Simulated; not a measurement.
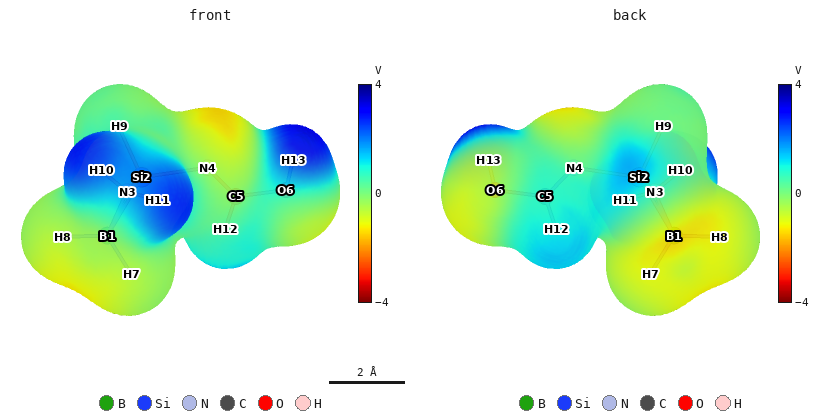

The picture shows: CH₇BN₂OSi. The electrostatic potential painted on the density surface at 0.004 e/bohr³, seen from the front and from behind; red is negative and blue positive.

Level of theory: RKS PBE/6-31G*.

Input

```
crystal:
  periodic: [false, false, false]
  atoms:
    - { symbol: B, position_ang: [-0.8399, -1.851, -0.208] }
    - { symbol: Si, position_ang: [0.2431, -0.6043, 0.7952] }
    - { symbol: "N", position_ang: [1.8879, -0.6646, 0.1508] }
    - { symbol: "N", position_ang: [-0.3058, 1.0857, 0.6704] }
    - { symbol: C, position_ang: [-0.4751, 1.6883, -0.4762] }
    - { symbol: O, position_ang: [-0.9692, 3.0112, -0.5036] }
    - { symbol: H, position_ang: [-0.9972, -1.6444, -1.3781] }
    - { symbol: H, position_ang: [-1.4068, -2.6759, 0.3189] }
    - { symbol: H, position_ang: [0.2485, -0.9993, 2.2486] }
    - { symbol: H, position_ang: [2.54322, -0.82449, 0.96755] }
    - { symbol: H, position_ang: [2.10721, 0.22632, -0.26952] }
    - { symbol: H, position_ang: [-0.1601, 1.2229, -1.3659] }
    - { symbol: H, position_ang: [-1.3056, 3.5008, 0.3275] }
basis:
  gaussian: { orbitals: "6-31G*" }
hamiltonian:
  xc: pbe
relax:
  f_tol: 0.015
  max_steps: 40
output:
  orbitals: {}
```

Launched as:

```sh
dft run input.yaml --threads 2 --pin off --max-ram 3072MiB --backend cpu --events-out ev --progress --plain --runs-dir out
```

The fields are those of the relaxed geometry.

Where is the surface potential most negative and most positive?

The most negative region (about −1.4 V) lies over N4, the most positive (about +3.2 V) over H13. N4 is a likely acceptor of a hydrogen bond.

Time and hardware: the PBE/6-31G* relaxation behind this (13 atoms in its input) needed 92 s (wall time) on 2 threads of Arm Neoverse V2, with a peak memory of 0.18 GiB. The host was shared, and the program was a development build.
